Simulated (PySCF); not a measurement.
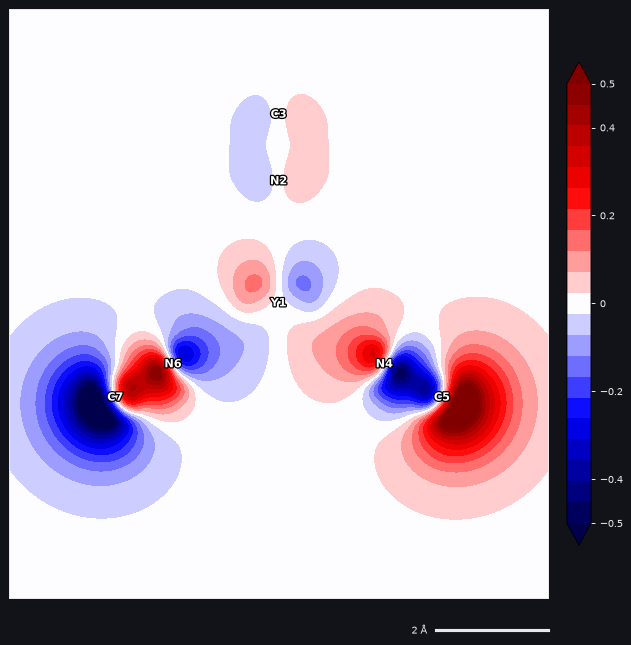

The picture shows: C3N3Y. The HOMO on the molecular plane (values in Å⁻³ᐟ²; the overall sign is arbitrary).

Core potentials replace the inner electrons of Y.

Theory: RKS PBE0, Y def2-SVP with ECP28, N def2-SVP, C def2-SVP; non-relativistic Hamiltonian with scalar-relativistic core potentials where named; density fitting in PySCF 2.14.0.

```tsv
atom	x (Å)	y (Å)	z (Å)
Y	0.0000	0.0000	0.0000
N	2.1743	0.0000	0.0000
C	3.3611	0.0000	0.0000
N	-1.0871	1.8830	0.0000
C	-1.6806	2.9108	0.0000
N	-1.0871	-1.8830	0.0000
C	-1.6806	-2.9108	0.0000
```

> Where does this orbital lie, and at what energy?

By Hirshfeld shares it lies mainly on C7 (about 40 %) and C5 (about 40 %); it is symmetric in the molecular plane (an in-plane orbital: σ, lone-pair or in-plane π type). It is one of a degenerate set, so its orientation is arbitrary. Its energy is −8.83 eV.

Timing: the PySCF run behind this (7 atoms in its input) needed 16 s of wall time on 2 threads of Arm Neoverse V1. The host was shared with other jobs.
